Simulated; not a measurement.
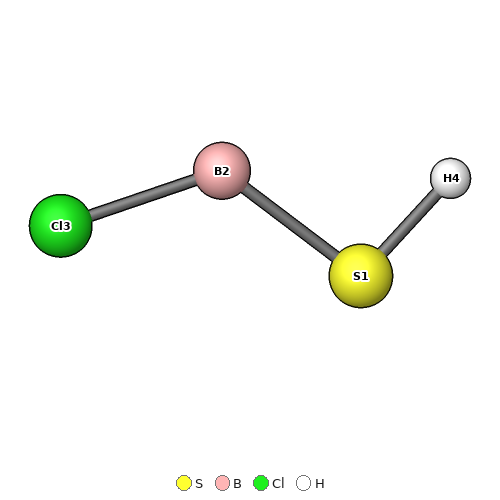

The system is BClHS, SMILES S[B]Cl, spin multiplicity 2; the picture shows the reference structure. 
- Coordinates scanned: (1) bond length S1–B2; (2) dihedral H4–S1–B2–Cl3.
- Nothing is relaxed (all other coordinates rigid).
- Grid: 11 × 10 points; 66 points were computed and 44 follow by symmetry.
- Energies are in kJ/mol, from the lowest grid point.
- Energies and slopes of some neighbouring points disagree (a jump in structure or state, or too coarse a mesh).
- Level of theory: UHF-MP2, frozen core/def2-TZVP.

Its coordinates:

```yaml
atoms:
  - { symbol: S, position_ang: [0.5677, -0.7927, 0.5339] }
  - { symbol: B, position_ang: [-0.2940, 0.4791, -0.3482] }
  - { symbol: Cl, position_ang: [-2.0134, 0.6141, -0.4260] }
  - { symbol: H, position_ang: [1.7953, -0.3608, 0.2200] }
```

Range: bond length S1–B2 from 1.523 to 2.480 Å; dihedral H4–S1–B2–Cl3 from −180 to 144°.

What will the energy surface look like?

The lowest grid point is at bond length S1–B2 = 1.810 Å, dihedral H4–S1–B2–Cl3 = −180°. Some other grid points that lie below all their computed neighbours, which need not make them true minima: bond length S1–B2 = 1.810 Å, dihedral H4–S1–B2–Cl3 = 0° (5 kJ/mol higher). The highest grid point, bond length S1–B2 = 2.480 Å, dihedral H4–S1–B2–Cl3 = −72°, lies 225 kJ/mol above the lowest.

| dihedral H4–S1–B2–Cl3 ↓, bond length S1–B2 → | 1.523 | 1.619 | 1.715 | 1.810 | 1.906 | 2.002 | 2.097 | 2.193 | 2.289 | 2.384 | 2.480 |
| --- | --- | --- | --- | --- | --- | --- | --- | --- | --- | --- | --- |
| 144 | 129 | 54 | 21 | 16 | 29 | 51 | 79 | 111 | 146 | 183 | 218 |
| 108 | 187 | 103 | 62 | 50 | 56 | 73 | 97 | 125 | 157 | 191 | 224 |
| 72 | 181 | 100 | 61 | 50 | 56 | 74 | 98 | 126 | 158 | 192 | 225 |
| 36 | 129 | 56 | 24 | 19 | 32 | 54 | 82 | 114 | 148 | 185 | 221 |
| 0 | 109 | 37 | 8 | 5 | 19 | 44 | 73 | 107 | 142 | 180 | 218 |
| −36 | 129 | 56 | 24 | 19 | 32 | 54 | 82 | 114 | 148 | 185 | 221 |
| −72 | 181 | 100 | 61 | 50 | 56 | 74 | 98 | 126 | 158 | 192 | 225 |
| −108 | 187 | 103 | 62 | 50 | 56 | 73 | 97 | 125 | 157 | 191 | 224 |
| −144 | 129 | 54 | 21 | 16 | 29 | 51 | 79 | 111 | 146 | 183 | 218 |
| −180 | 103 | 32 | 2 | 0 | 15 | 39 | 70 | 103 | 140 | 178 | 214 |

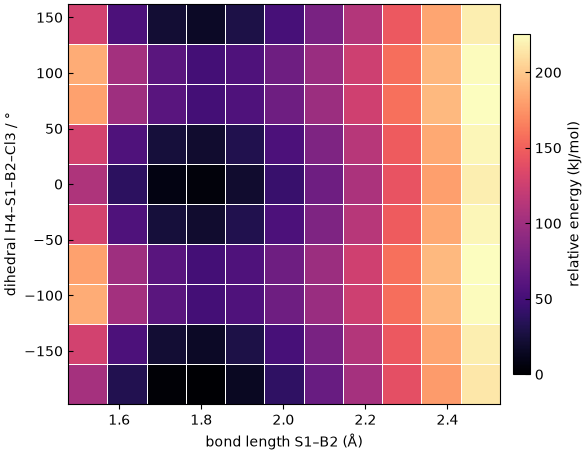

In the figure: one coloured cell a grid point.

The whole map (66 points run) took 5.8 min on 1 thread of Arm Neoverse V2 (shared host).
